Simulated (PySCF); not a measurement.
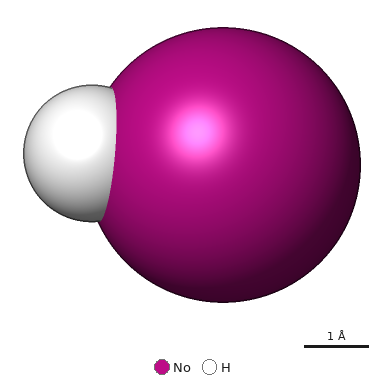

A diatomic species, drawn at its HSE06/cc-pVDZ-DK/X2C (UKS) bond length. Charge 0, doublet. Singly occupied orbitals: σ↑. Program: PySCF 2.14.0; spin-free X2C-1e, Gaussian nucleus.

Give the equilibrium distance, the harmonic wavenumber and the dissociation energy to ground-configuration atoms with HSE06/cc-pVDZ-DK/X2C (UKS); PBE0/cc-pVDZ-DK/X2C (UKS).

The species is NoH.

```
                     level  r_e (Å)  ω_e (cm⁻¹)  D_e (eV)
HSE06/cc-pVDZ-DK/X2C (UKS)    2.086        1165      1.11
 PBE0/cc-pVDZ-DK/X2C (UKS)    2.084        1167      1.12
```
